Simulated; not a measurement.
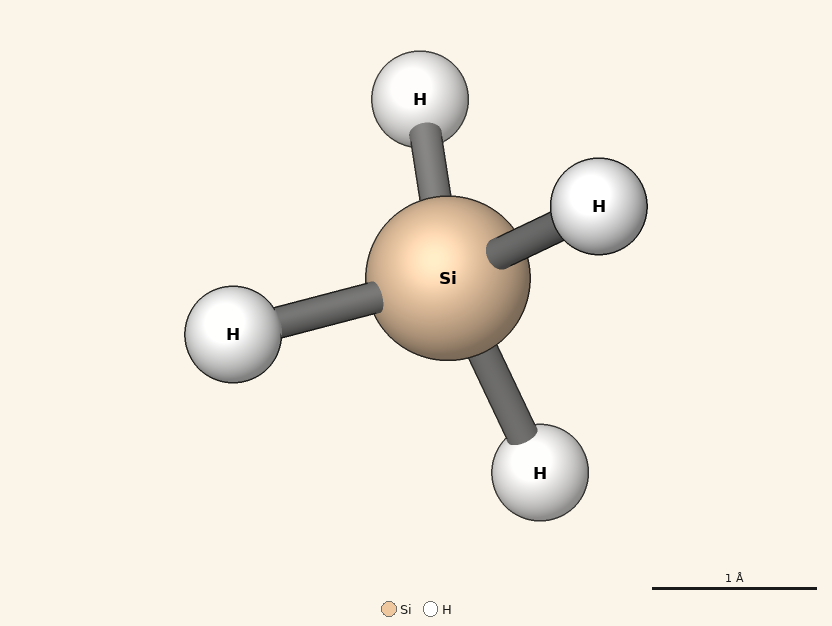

Ball-and-stick drawing of a structure. Every bond is drawn as one stick, whatever its order.

What does the picture show?

It has 5 atoms: 1 silicon and 4 hydrogen (SiH4). This geometry has Td symmetry. Coordination: 1 Si tetrahedral.

The parts below concern this one geometry. Atoms keep their numbers from picture to picture. The geometry was computed by an optimisation with PBE0-D4/def2-TZVP.

### Shape

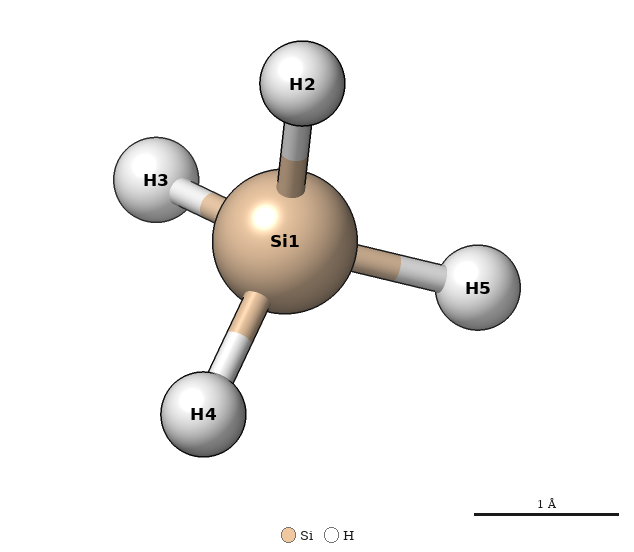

The atoms are numbered.

Give these bond angles: H2–Si1–H3.

```csv
angle,degrees
H2–Si1–H3,109.4
```

### Vibrations

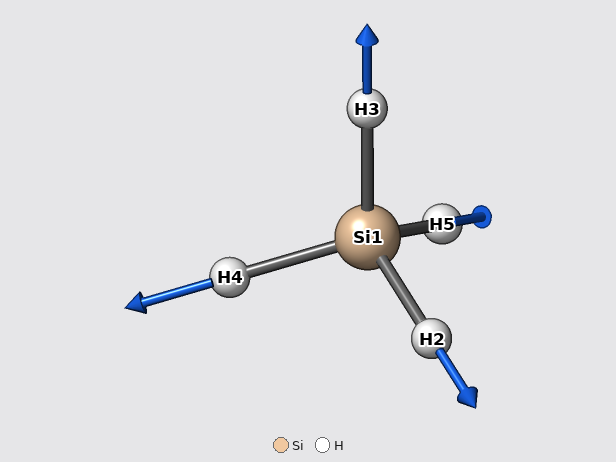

The arrows show one normal mode. Harmonic vibrations computed with RKS PBE0-D4/def2-TZVP at a stationary point of the same level.

> What kind of motion is it?

Mostly in-phase stretching of 4 Si–H bonds.

> At what wavenumber does it lie?

2235 cm⁻¹; it is mode 6 of 9 counted from the lowest.

### Charges

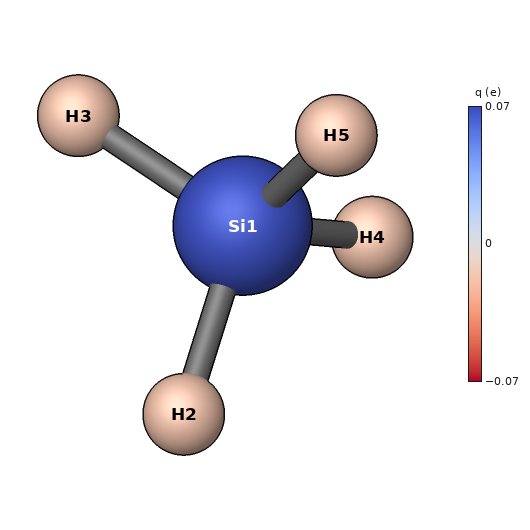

Atoms are coloured by their Mulliken charges. Properties computed with RKS PBE0-D4/def2-TZVP.

List the Mulliken charges.

| atom | value (e) |
| --- | --- |
| Si1 | 0.07 |
| H2 | −0.02 |
| H3 | −0.02 |
| H4 | −0.02 |
| H5 | −0.02 |

### Electronic properties

Method: CCSD(T)/CBS estimate, frozen core: CCSD(T) correlation extrapolated from def2-TZVPP and def2-QZVPP.

> What is the T1 diagnostic?

0.011.

Mulliken values depend strongly on the basis set and can even reverse the polarity of a bond.

Wall time of the runs with 5 atoms in the input, where recorded: PBE0-D4/def2-TZVP relaxation, 0.8 s; PBE0-D4/def2-TZVP vibrational analysis, 3.3 s. They ran on 8 threads of Arm Neoverse V1. Launch command: `dft run in.yaml --threads 8 --pin off --events-out ev --progress --plain --max-ram 19148MiB`. Each time covers all that its run computed. The hosts were shared with other jobs. The program was a development build.
